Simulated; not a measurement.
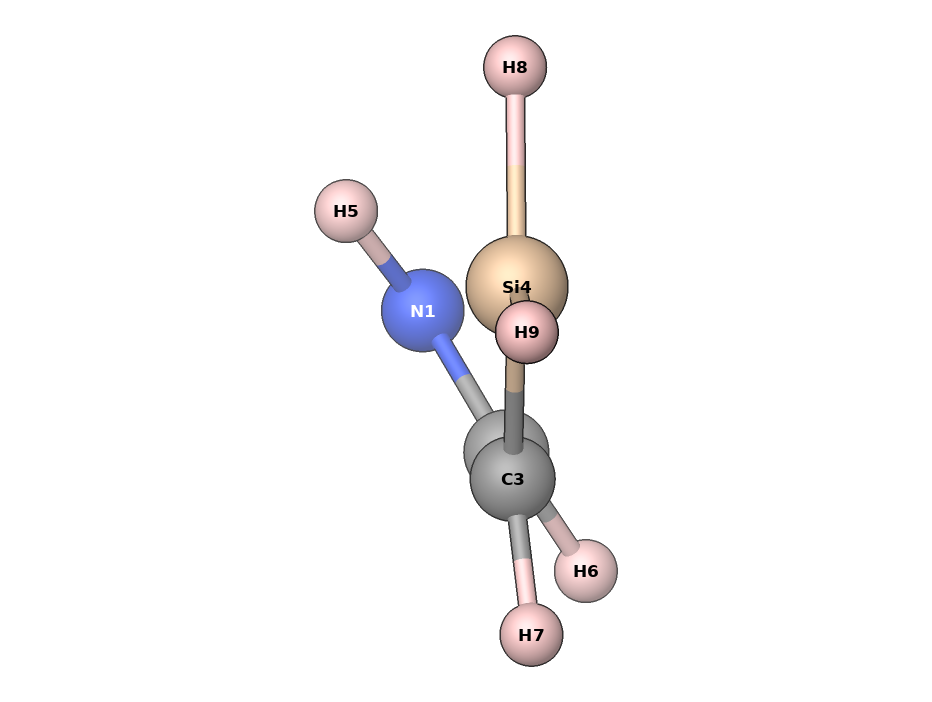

C2 lies behind C3. The molecule seen nearly along the C3–C2 bond, C3 in front. Atoms fade into the background with distance from the viewer. The geometry was computed by an optimisation with PBE0-D4/def2-TZVP. No frequency run is at hand to confirm it as a minimum.

What is the torsion angle Si4–C3–C2–N1? The sign is positive where the front bond must turn clockwise to cover the back bond.

Answer. −32°, synclinal (gauche).

Run time: the PBE0-D4/def2-TZVP run behind this (9 atoms in its input) needed 48 s of wall time on 2 threads of Arm Neoverse V2. The host was shared with other jobs. The program was a development build.
